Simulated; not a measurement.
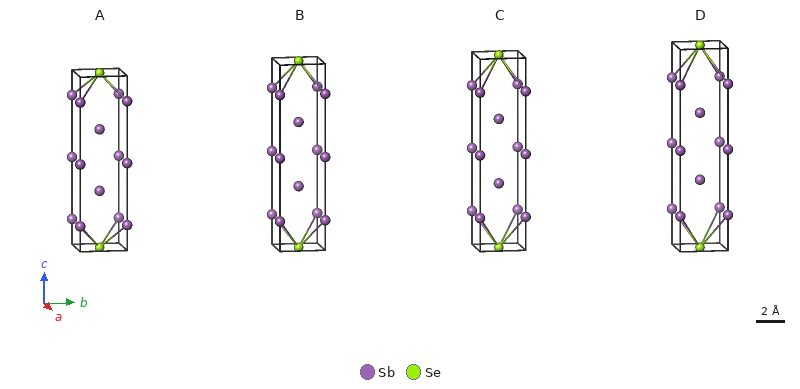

4 geometries from one relaxation of solid Sb$_{5}$Se (a generated structure, set up in P4/mmm) (coarse preliminary run), in shuffled order. A ball-and-stick model of the cell of the calculation, seen slightly off an axis.

Method: DFT PBE, scalar-relativistic, plane waves, PAW. Set-up: plane-wave cutoff 420 eV; k-point mesh 6 × 6 × 1; occupations gaussian; smearing width 0.1 eV; no spin polarisation; cell and atoms relaxed; force threshold 0.04 eV/Å; at most 70 steps.

Q: Put them in the order of the run, from the start to the converged end.

A: D, C, B, A. They are steps 0, 1, 2, 7, at +1.237 eV per cell of the calculation, +0.552 eV per cell of the calculation, +0.304 eV per cell of the calculation relative to the last. The energy falls by 1.237 eV per cell of the calculation in 5 accepted moves (7 points after the start). The largest force component goes from 0.11 to 0.014 eV/Å. The pressure goes from −6.58 to 0.01 GPa. The line search rejected the trial step at point 4 of the run, counted from 0. The SCF was repeated once at an unchanged geometry on a basis and grid sized afresh for the cell, which shifted the energy by 4.6 meV per cell of the calculation at most. The largest moves relative to the cell, 0.40 Å, are those of Sb atoms. Se stays in place. Cell: a = b 3.551 → 3.495 Å (−1.6 %), c 15.041 → 12.981 Å (−13.7 %). Volume −16.4 %. Among the contacts that change: Sb–Se 3.648 → 3.109 Å, Se–Se 3.551 → 3.495 Å. The space group stays P4/mmm (No. 123). The run took 37 s on 1 thread of Intel(R) Xeon(R) Platinum 8488C (Sapphire Rapids), with other jobs on the host, peak memory 0.53 GiB.
